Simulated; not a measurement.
# MoSe2/WSe2: short-period superlattices, part 3 of 5

Wanted: band edges and complex bands along the stacking of MoSe2/WSe2. The crystals are MoSe2 2H layers and WSe2 2H layers, on a common net of side 3.3 Å (+0.0 % and +0.0 % against typed lattice constants near PBE's). Layer spacings come from each crystal relaxed along the normal on that net, and the joins take the mean spacing. The stacks are then relaxed. The first steps treat the bulk crystals alone.

PBE+D3(BJ) DFT, plane waves, PAW files (the session's first sound run).

So far, gap on path (eV): step 3 (band edges, crystal MoSe2 2H layers) 0.722; step 5 (band edges, crystal WSe2 2H layers) 0.864.

**7. Band edges of the superlattice, atomic layers of each crystal 6×6**

This step: PBE DFT, plane waves, PAW files.

The band edges of this cell are searched, off the mesh as well. The next step's energy window follows from its gap.

File input.yaml:

```yaml
crystal:
  lattice:
    - [3.3, 0.0, 0.0]
    - [-1.65, 2.8578838325, 0.0]
    - [0.0, 0.0, 25.4604074296]
  atoms:
    - { symbol: Se, position: [0.3333333333, 0.6666666667, 0.0] }
    - { symbol: Mo, position: [0.0, 0.0, 0.0654394313] }
    - { symbol: Se, position: [0.3333333333, 0.6666666667, 0.1308788626] }
    - { symbol: Se, position: [0.0, 0.0, 0.2493963288] }
    - { symbol: Mo, position: [0.3333333333, 0.6666666667, 0.3148357601] }
    - { symbol: Se, position: [0.0, 0.0, 0.3802751914] }
    - { symbol: Se, position: [0.3333333333, 0.6666666667, 0.4989826691] }
    - { symbol: W, position: [0.0, 0.0, 0.5648357601] }
    - { symbol: Se, position: [0.3333333333, 0.6666666667, 0.6306888511] }
    - { symbol: Se, position: [0.0, 0.0, 0.7495863403] }
    - { symbol: W, position: [0.3333333333, 0.6666666667, 0.8154394313] }
    - { symbol: Se, position: [0.0, 0.0, 0.8812925223] }
kpoints:
  mp_grid: { grid: [8, 8, 2] }
  band_path: { path: [VBM, CBM], npoints: 24 }
scf:
  occupations: { method: fixed }
  max_iter: 120
hamiltonian:
  xc: pbe
output:
  eigenvalues: true
  write_potential: true
  write_density: true
  volumetric_format: npy
  elf: true
```

The run is started by

```console
$ dft run input.yaml --threads 8 --pin off --max-ram 20480MiB --backend cpu --events-out ev --progress --plain --runs-dir out
```

Numbers of over 12 decimals in the logs are rounded to 6 here.

Log:

```text
[...]
Crystal: 12 atoms, lattice volume = 240.118 Å³
Basis set: ecut = 420 eV, 4765 PW (Γ)
Bands: 111, of which v1, the nominal top of the filled ones, is band 92 counted from 1 (91 counted from 0)
Symmetry: 12 space group operations
[...]
k-points: 20 of 128
[...]
SCF iter   1: F=—  HF=-74441.484160 eV  |F-HF|=—  |Δ(HF+E_count)|=         —  Δρ=4.74e-3  dr2=5.37e-2  ethr=1.77e-3  ⟨swp⟩=4.8  Hψ=6851  notcnv=0  defer=286
[...]
SCF iter   9: F=-74441.504415 eV  HF=-74441.504415 eV  |F-HF|=2.68e-8  |Δ(HF+E_count)|=   7.47e-8  Δρ=2.48e-6  dr2=4.83e-8  ethr=5.43e-11  ⟨swp⟩=9.6  Hψ=7836  notcnv=0
SCF 1 converged in 9 iterations: F = -74441.504415 eV  dr2 = 4.83e-8
[...]
SCF converged after 9 iterations
Free energy (F): -74441.504415 eV
[...]
Internal energy: -74441.504415 eV  (E = F + TS)
E sigma→0 (E₀):  -74441.504415 eV
Fermi energy:    12.962021 eV
[...]
--- Band table (eV; the first three rows and the last of 20) ---
  k-point 0: bands = [... 88 lower, 12.1565, 12.7704, 12.7812, 12.9620, 15.2747, 15.2747, 15.3141, 15.3141, ... 15 higher]
  k-point 1: bands = [... 88 lower, 12.4478, 12.5527, 12.8810, 12.9479, 15.2750, 15.2750, 15.3136, 15.3136, ... 15 higher]
  k-point 2: bands = [... 88 lower, 12.2061, 12.4582, 12.4740, 12.5474, 14.8219, 14.8797, 14.9122, 15.0868, ... 15 higher]
  k-point 19: bands = [... 88 lower, 12.2495, 12.3119, 12.4444, 12.5367, 14.0704, 14.1052, 14.4487, 14.4651, ... 15 higher]
```

Run time: 49 s. Hardware: 8 threads of Arm Neoverse N1, shared host; peak memory 1.7 GiB.

Numbers from this step:

* free energy: -74441.5044 eV
* gap on the k-mesh: 0.8584 eV
* gap on path: 0.7534 eV, by band count; negative where bands overlap
* edge places on path: 0, 0.6942 1/A along the path

The electronic bands at the labelled points (eV, zero at the Fermi level (highest filled level under fixed occupations); v1 is the highest filled band, c1 the lowest empty one):

| point | v4 | v3 | v2 | v1 | c1 | c2 | c3 | c4 |
| --- | --- | --- | --- | --- | --- | --- | --- | --- |
| VBM | -0.81 | -0.19 | -0.18 | 0.00 | 2.31 | 2.31 | 2.35 | 2.35 |
| CBM | -1.23 | -1.21 | -1.12 | -1.10 | 0.75 | 1.14 | 1.18 | 1.64 |

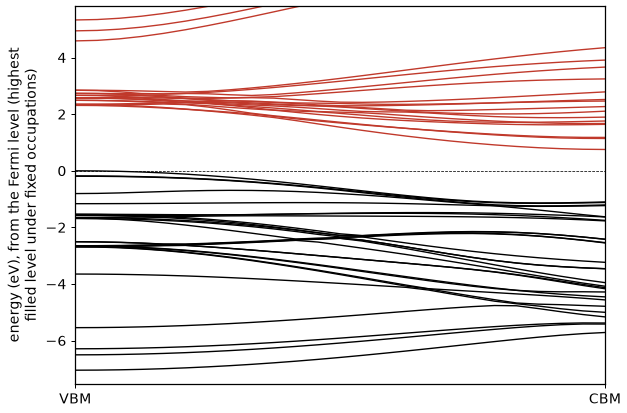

Electronic bands along the path; lines of filled and empty bands in two colours.

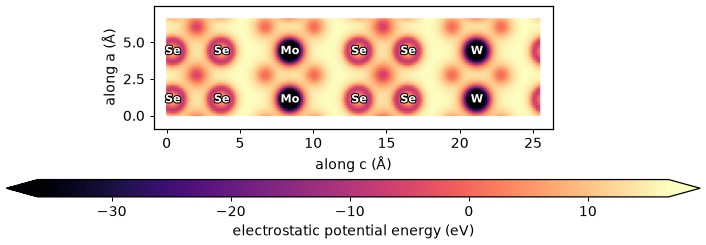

Electrostatic potential energy in the ca plane at fractional y = 0.667, with atoms of Se and Mo and W within 0.2 Å of it. With pseudopotentials it is smooth inside the atoms' cores, unlike the true potential.

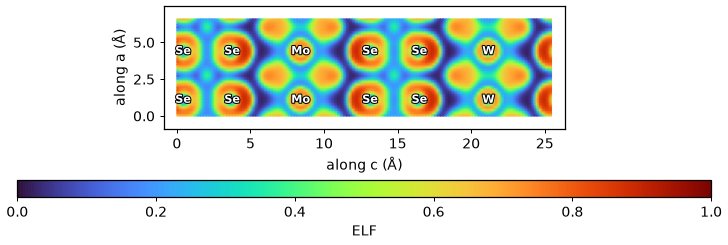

ELF in the ca plane at fractional y = 0.667, with atoms of Se and Mo and W within 0.2 Å of it. It is the smooth field of the valence electrons, not physical close to the nuclei.

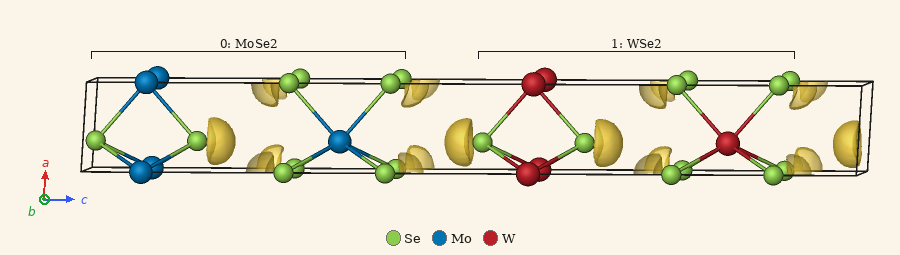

Surface of ELF = 0.81. Bonds to atoms that aren't drawn are left out.

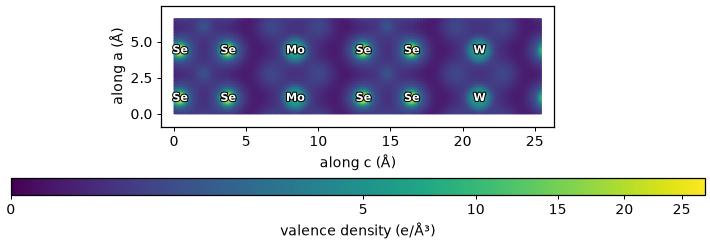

Valence density in the ca plane at fractional y = 0.667, with atoms of Se and Mo and W within 0.2 Å of it. It is the smooth field of the valence electrons, not physical close to the nuclei. The colour scale is stretched toward low values.

The searched edges give 0.753 eV, under the 0.858 eV of the mesh, which misses an edge.

**8. Minibands and complex bands along the stacking, atomic layers of each crystal 6×6, gap between the searched band edges 0.753412 eV**

This step: PBE DFT, plane waves, PAW files; complex bands by layer matching along the plane's normal.

The whole cell is now the period, so open channels are minibands and Im kz is the decay through the stack.

Changes to input.yaml since step 7:

```diff
@@ -20,3 +20,2 @@
   mp_grid: { grid: [8, 8, 2] }
-  band_path: { path: [VBM, CBM], npoints: 24 }
 scf:
@@ -28,5 +27,6 @@
   eigenvalues: true
-  write_potential: true
-  write_density: true
-  volumetric_format: npy
-  elf: true
+  transmission:
+    leads: [[0, 0]]
+    kpoints: [[0.0, 0.0], [0.1823, 0.1823]]
+    e_range: [-1.5, 2.25]
+    de: 0.05
```

Log:

```text
[...]
Crystal: 12 atoms, lattice volume = 240.118 Å³
Basis set: ecut = 420 eV, 4765 PW (Γ)
Bands: 111, of which v1, the nominal top of the filled ones, is band 92 counted from 1 (91 counted from 0)
Symmetry: 12 space group operations
[...]
k-points: 20 of 128
[...]
SCF iter   1: F=—  HF=-74441.484160 eV  |F-HF|=—  |Δ(HF+E_count)|=         —  Δρ=4.74e-3  dr2=5.37e-2  ethr=1.77e-3  ⟨swp⟩=4.8  Hψ=6851  notcnv=0  defer=286
[...]
SCF iter   9: F=-74441.504415 eV  HF=-74441.504415 eV  |F-HF|=2.68e-8  |Δ(HF+E_count)|=   7.47e-8  Δρ=2.48e-6  dr2=4.83e-8  ethr=5.43e-11  ⟨swp⟩=9.6  Hψ=7836  notcnv=0
SCF 1 converged in 9 iterations: F = -74441.504415 eV  dr2 = 4.83e-8
[...]
transmission: 40 of 80 steps passed
transmission: 80 of 80 steps passed
SCF converged after 9 iterations
Free energy (F): -74441.504415 eV
[...]
Internal energy: -74441.504415 eV  (E = F + TS)
E sigma→0 (E₀):  -74441.504415 eV
Fermi energy:    12.962021 eV
[...]
--- Band table (eV; the first three rows and the last of 20) ---
  k-point 0: bands = [... 88 lower, 12.1565, 12.7704, 12.7812, 12.9620, 15.2747, 15.2747, 15.3141, 15.3141, ... 15 higher]
  k-point 1: bands = [... 88 lower, 12.4478, 12.5527, 12.8810, 12.9479, 15.2750, 15.2750, 15.3136, 15.3136, ... 15 higher]
  k-point 2: bands = [... 88 lower, 12.2061, 12.4582, 12.4740, 12.5474, 14.8219, 14.8797, 14.9122, 15.0868, ... 15 higher]
  k-point 19: bands = [... 88 lower, 12.2495, 12.3119, 12.4444, 12.5367, 14.0704, 14.1052, 14.4487, 14.4651, ... 15 higher]
--- Transmission ---
  basis      : 85 plane waves across, 40 finite elements along
  points     : 2, as listed
  energies   : 76 from -1.500000 to 2.250000 eV about the Fermi level, 0.050000 eV apart; the leads are filled to 0.429197 eV, and channels, transmission and decay are at 0.450000 eV
  crystal 0  : Se8W2Mo2, at the sites [0, 0], period 25.4604 Å: whole cells are its period
    offset         : up to 0.0000 Å between an atom of the period and one for which it stands
    channels       : 0.000000e0 a spin
    conductance    : none, the energies end too early or step too widely for 300 K: set another output.transmission.e_range or a lower de, or, where they end at an eighth of basis.ecutwfc, a higher one
    slowest decay  : 0.1770 /Å at (0.1823, 0.1823)
```

Elapsed: 16 s, on 8 threads; peak memory 1.5 GiB.

This step gave:

```
decay constant at the filling level, zone centre          : 0.4806 Å⁻¹
decay constant at the filling level, slowest listed point : 0.177 Å⁻¹
```

Lower lead, k parallel (0, 0); values up to 0.7078 1/Å, a degenerate pair printed once or twice; energies at which all values exceed this have no row. Table of Im kz of the slowest decaying states by energy, zero at the highest filled level on the SCF mesh:

| energy (eV) | decay 1 (Å⁻¹) | decay 2 (Å⁻¹) | decay 3 (Å⁻¹) | decay 4 (Å⁻¹) |
| --- | --- | --- | --- | --- |
| -1.500 | 0.268 | - | - | - |
| -1.000 | 0.0364 | 0.552 | - | - |
| -0.500 | 0.0121 | 0.622 | - | - |
| 0.000 | 0.00203 | 0.647 | 0.652 | - |
| 0.500 | 0.477 | 0.494 | 0.649 | - |
| 1.000 | 0.505 | 0.530 | 0.636 | - |
| 1.500 | 0.432 | 0.627 | 0.649 | - |
| 2.000 | 0.391 | 0.502 | 0.564 | 0.672 |

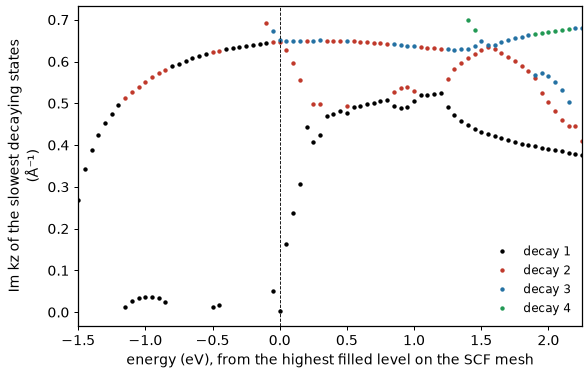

Im kz of the slowest decaying states, plotted against energy.

Lower lead, k parallel (0.1823, 0.1823); values up to 0.7078 1/Å, a degenerate pair printed once or twice; energies at which all values exceed this have no row. The Im kz of the slowest decaying states by energy, zero at the highest filled level on the SCF mesh:

| energy (eV) | decay 1 (Å⁻¹) | decay 2 (Å⁻¹) | decay 3 (Å⁻¹) |
| --- | --- | --- | --- |
| -1.400 | 0.190 | 0.256 | 0.536 |
| -1.200 | 0.183 | 0.231 | 0.271 |
| -1.000 | 0.242 | 0.342 | - |
| -0.800 | 0.252 | 0.406 | - |
| -0.600 | 0.257 | 0.440 | - |
| -0.400 | 0.256 | 0.464 | - |
| -0.200 | 0.250 | 0.458 | 0.509 |
| 0.000 | 0.238 | 0.455 | 0.545 |
| 0.200 | 0.219 | 0.455 | 0.579 |
| 0.400 | 0.188 | 0.455 | 0.621 |
| 0.600 | 0.134 | 0.454 | 0.694 |
| 0.800 | 0.451 | - | - |
| 1.000 | 0.448 | - | - |
| 1.200 | 0.445 | 0.611 | - |
| 1.400 | 0.441 | - | - |
| 1.600 | 0.261 | 0.438 | - |
| 1.800 | 0.103 | 0.438 | - |
| 2.000 | 0.0355 | 0.176 | 0.437 |
| 2.200 | 0.0632 | 0.140 | 0.438 |

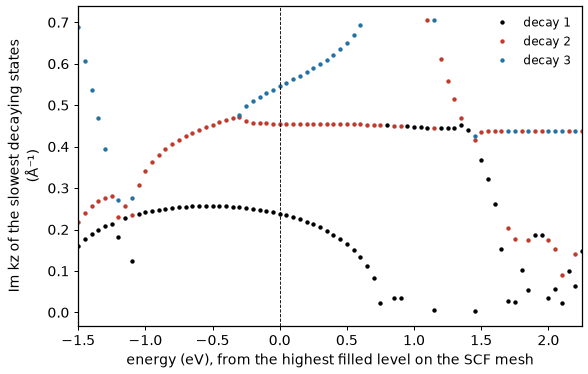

Im kz of the slowest decaying states, plotted against energy.

At the listed wavevectors the last open channel is at -0.10 eV and the next at +0.80 eV on the grid. At +0.45 eV, the grid energy nearest the filling level (the middle of the gap on the SCF mesh), the slowest state at the listed wavevectors decays with κ = 0.177 Å⁻¹, its amplitude falling by e over 5.6 Å.

**9. Relaxing the interfaces, stack MoSe2 12 / WSe2 12, atomic layers of each crystal 12×12**

This step: PBE+D3(BJ) DFT, plane waves, PAW files.

System of this step: MoSe2 (12) / WSe2 (12). The cell holds 24 atoms: 16 Se, 4 Mo and 4 W. Its edges and angles: a = 3.300 Å, b = 3.300 Å, c = 50.921 Å, α = 90.0°, β = 90.0°, γ = 120.0°. Regions: 0: MoSe2, 12 atoms (8 Se and 4 Mo); 1: WSe2, 12 atoms (8 Se and 4 W). The structure's axis is c.

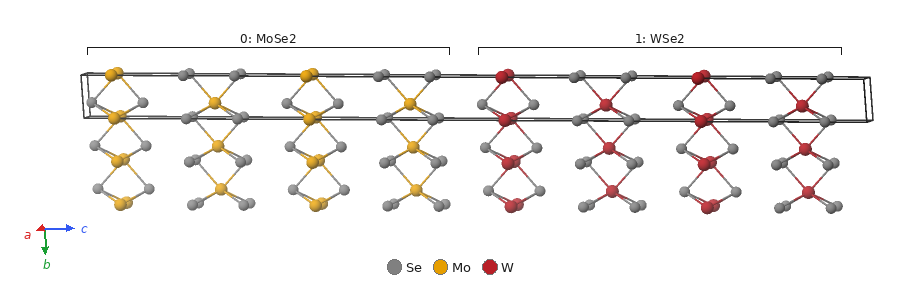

The cell of this step (selenium grey, molybdenum orange, tungsten red). Bonds to atoms that aren't drawn are left out. 1×3×1 cells are drawn. Some periodic images of atoms are drawn too.

The stack is relaxed at a fixed cell, since the spacings at the joins were only estimated. The total length stays as laid.

File input.yaml:

```yaml
crystal:
  lattice:
    - [3.3, 0.0, 0.0]
    - [-1.65, 2.8578838325, 0.0]
    - [0.0, 0.0, 50.9208148592]
  atoms:
    - { symbol: Se, position: [0.3333333333, 0.6666666667, 0.0] }
    - { symbol: Mo, position: [0.0, 0.0, 0.0327197156] }
    - { symbol: Se, position: [0.3333333333, 0.6666666667, 0.0654394313] }
    - { symbol: Se, position: [0.0, 0.0, 0.1246981644] }
    - { symbol: Mo, position: [0.3333333333, 0.6666666667, 0.1574178801] }
    - { symbol: Se, position: [0.0, 0.0, 0.1901375957] }
    - { symbol: Se, position: [0.3333333333, 0.6666666667, 0.2493963288] }
    - { symbol: Mo, position: [0.0, 0.0, 0.2821160445] }
    - { symbol: Se, position: [0.3333333333, 0.6666666667, 0.3148357601] }
    - { symbol: Se, position: [0.0, 0.0, 0.3740944933] }
    - { symbol: Mo, position: [0.3333333333, 0.6666666667, 0.4068142089] }
    - { symbol: Se, position: [0.0, 0.0, 0.4395339245] }
    - { symbol: Se, position: [0.3333333333, 0.6666666667, 0.4988876634] }
    - { symbol: W, position: [0.0, 0.0, 0.5318142089] }
    - { symbol: Se, position: [0.3333333333, 0.6666666667, 0.5647407544] }
    - { symbol: Se, position: [0.0, 0.0, 0.624189499] }
    - { symbol: W, position: [0.3333333333, 0.6666666667, 0.6571160445] }
    - { symbol: Se, position: [0.0, 0.0, 0.69004259] }
    - { symbol: Se, position: [0.3333333333, 0.6666666667, 0.7494913346] }
    - { symbol: W, position: [0.0, 0.0, 0.7824178801] }
    - { symbol: Se, position: [0.3333333333, 0.6666666667, 0.8153444256] }
    - { symbol: Se, position: [0.0, 0.0, 0.8747931701] }
    - { symbol: W, position: [0.3333333333, 0.6666666667, 0.9077197156] }
    - { symbol: Se, position: [0.0, 0.0, 0.9406462611] }
kpoints:
  mp_grid: { grid: [8, 8, 2] }
scf:
  occupations: { method: fixed }
  max_iter: 120
hamiltonian:
  xc: pbe
  dispersion: d3bj
output:
  eigenvalues: false
  forces: true
relax:
  f_tol: 0.02
  max_steps: 40
```

Log:

```text
[...]
Crystal: 24 atoms, lattice volume = 480.235 Å³
Basis set: ecut = 420 eV, 9531 PW (Γ), exchange–correlation on 48×48×720 points (8 copies of the dense FFT grid, shifted against one another)
Bands: 221, of which v1, the nominal top of the filled ones, is band 184 counted from 1 (183 counted from 0)
Symmetry: 12 space group operations
[...]
k-points: 20 of 128
[...]
SCF iter   1: F=—  HF=-148894.296248 eV  |F-HF|=—  |Δ(HF+E_count)|=         —  Δρ=4.72e-3  dr2=7.95e-2  ethr=1.77e-3  ⟨swp⟩=4.8  Hψ=13027  notcnv=0  defer=633
[...]
SCF iter   7: F=-148894.339965 eV  HF=-148894.339966 eV  |F-HF|=4.02e-7  |Δ(HF+E_count)|=   3.78e-6  Δρ=1.55e-5  dr2=1.96e-6  ethr=2.72e-9  ⟨swp⟩=4.0  Hψ=14200  notcnv=0
SCF 1 converged in 7 iterations: F = -148894.339965 eV  dr2 = 1.96e-6
[...]
relax step   1: F+E_penalty+E_count = -148894.33996513 eV  Δ(F+E_penalty+E_count) = +0.000e0 eV  max|allowed force component| = 7.719e-3 eV/Å  Δτ_max = 0.0000 Å  (7 SCF iters, dr2 threshold 1.00e-5 eV, accepted)
[...]
SCF iter   4: F=-148894.339966 eV  HF=-148894.339966 eV  |F-HF|=3.21e-8  |Δ(HF+E_count)|=   1.80e-7  Δρ=1.62e-6  dr2=3.96e-8  ethr=2.72e-11  ⟨swp⟩=3.0  Hψ=14409  notcnv=0
SCF 2 converged in 4 iterations: F = -148894.339966 eV  dr2 = 3.96e-8
relax step   2: F+E_penalty+E_count = -148894.33996627 eV  Δ(F+E_penalty+E_count) = -1.138e-6 eV  max|allowed force component| = 7.696e-3 eV/Å  Δτ_max = 0.0000 Å  (4 SCF iters, accepted)
SCF converged after 4 iterations
Free energy (F): -148894.339966 eV
[...]
Internal energy: -148894.339966 eV  (E = F + TS)
E sigma→0 (E₀):  -148894.339966 eV
Fermi energy:    12.976992 eV
[...]
--- Forces (eV/Å), atoms counted from 1 ---
  atom   1  Se     0.00000000    -0.00000000     0.00769607
  atom   2  Mo     0.00000000     0.00000000    -0.00481817
  atom   3  Se     0.00000000    -0.00000000    -0.00244860
  atom   4  Se     0.00000000     0.00000000     0.00210193
  atom   5  Mo    -0.00000000     0.00000000    -0.00007198
  atom   6  Se    -0.00000000     0.00000000    -0.00219906
  atom   7  Se     0.00000000    -0.00000000     0.00219906
  atom   8  Mo     0.00000000     0.00000000     0.00007198
  atom   9  Se     0.00000000    -0.00000000    -0.00210193
  atom  10  Se     0.00000000     0.00000000     0.00244860
  atom  11  Mo     0.00000000    -0.00000000     0.00481817
  atom  12  Se     0.00000000     0.00000000    -0.00769607
  atom  13  Se     0.00000000    -0.00000000    -0.00301494
  atom  14  W      0.00000000     0.00000000     0.00470293
  atom  15  Se     0.00000000    -0.00000000    -0.00161260
  atom  16  Se     0.00000000     0.00000000     0.00232680
  atom  17  W      0.00000000    -0.00000000     0.00010420
  atom  18  Se     0.00000000     0.00000000    -0.00224474
  atom  19  Se     0.00000000    -0.00000000     0.00224474
  atom  20  W      0.00000000     0.00000000    -0.00010420
  atom  21  Se     0.00000000    -0.00000000    -0.00232680
  atom  22  Se     0.00000000     0.00000000     0.00161260
  atom  23  W      0.00000000    -0.00000000    -0.00470293
  atom  24  Se     0.00000000     0.00000000     0.00301494
  max |Σ_I F_I| component: 1.85e-17 eV/Å
--- Relaxed structure (2 steps of the walk, 2 accepted, 0 SCFs on fresh bases) ---
  F+E_penalty+E_count = -148894.33996627 eV   max|allowed force component| = 7.696e-3 eV/Å
  atoms:
    - { symbol: Se, position: [0.333333, 0.666667, 2.0833331732204395e-11] }
    - { symbol: Mo, position: [9.251858539620026e-18, -5.0885221963063406e-17, 0.032720] }
    - { symbol: Se, position: [0.333333, 0.666667, 0.065439] }
    - { symbol: Se, position: [9.251858539620026e-18, -5.0885221963063406e-17, 0.124698] }
    - { symbol: Mo, position: [0.333333, 0.666667, 0.157418] }
    - { symbol: Se, position: [9.251858539620026e-18, -5.0885221963063406e-17, 0.190138] }
    - { symbol: Se, position: [0.333333, 0.666667, 0.249396] }
    - { symbol: Mo, position: [9.251858539620026e-18, -5.0885221963063406e-17, 0.282116] }
    - { symbol: Se, position: [0.333333, 0.666667, 0.314836] }
    - { symbol: Se, position: [9.251858539620026e-18, -5.0885221963063406e-17, 0.374094] }
    - { symbol: Mo, position: [0.333333, 0.666667, 0.406814] }
    - { symbol: Se, position: [9.251858539620026e-18, -5.0885221963063406e-17, 0.439534] }
    - { symbol: Se, position: [0.333333, 0.666667, 0.498888] }
    - { symbol: W, position: [9.251858539620026e-18, -5.0885221963063406e-17, 0.531814] }
    - { symbol: Se, position: [0.333333, 0.666667, 0.564741] }
    - { symbol: Se, position: [9.251858539620026e-18, -5.0885221963063406e-17, 0.624189] }
    - { symbol: W, position: [0.333333, 0.666667, 0.657116] }
    - { symbol: Se, position: [9.251858539620026e-18, -5.0885221963063406e-17, 0.690043] }
    - { symbol: Se, position: [0.333333, 0.666667, 0.749491] }
    - { symbol: W, position: [9.251858539620026e-18, -5.0885221963063406e-17, 0.782418] }
    - { symbol: Se, position: [0.333333, 0.666667, 0.815344] }
    - { symbol: Se, position: [9.251858539620026e-18, -5.0885221963063406e-17, 0.874793] }
    - { symbol: W, position: [0.333333, 0.666667, 0.907720] }
    - { symbol: Se, position: [9.251858539620026e-18, -5.0885221963063406e-17, 0.940646] }
[...]
```

Wall time 48 s (8 threads); peak memory 4.7 GiB.

No atom moved by 0.005 Å in the relaxation.

Numbers from this step:

| Quantity | Value |
| --- | --- |
| free energy | -148894.3400 eV |
| Fermi energy | 12.98 eV |

The largest force component on a free atom ends at 0.0077 eV/Å.

[end of part 3 of 5]

[Logs are printed without paths, hosts, clocks, repeated set-up lines and the standing remarks that a program may print on its own settings, such as how far it seeks lower states.]

[Hosts, paths, dates, database ids (printed as entryN), source tags and the programs' standing remarks are cut or masked in the printed files.]
